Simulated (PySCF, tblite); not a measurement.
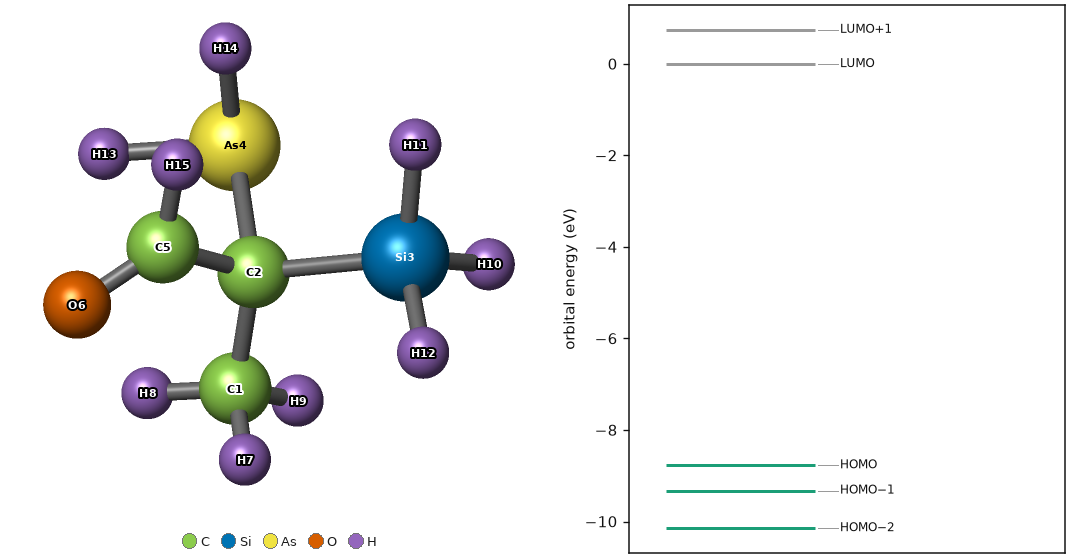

C₃H₉AsOSi, SMILES C[C@@]([SiH3])([AsH2])C=O. Kohn-Sham orbital energies near the frontier, CAM-B3LYP/def2-SVPD, PySCF 2.14.0, at a GFN2-xTB geometry (a minimum by its frequencies), isolated molecule; empty levels in grey, levels within 0.03 eV side by side.

Where do the frontier orbitals lie?

Answer. HOMO at −8.77 eV, LUMO at 0.00 eV, 8.77 eV apart.

On which atoms do HOMO and LUMO mostly sit?

Answer. HOMO: O6 44 %, As4 18 %, C2 13 %. LUMO: As4 25 %, C5 23 %, O6 20 % (Löwdin shares).

Known limits of this run: the tight-binding geometry is rougher than a DFT one and adds to the error; one conformer of a flexible molecule; empty levels above zero depend strongly on the basis.

Cost (15 atoms): wall time 47 s, on one thread of Arm Neoverse V2. The hosts were shared with other jobs, which can slow a run.
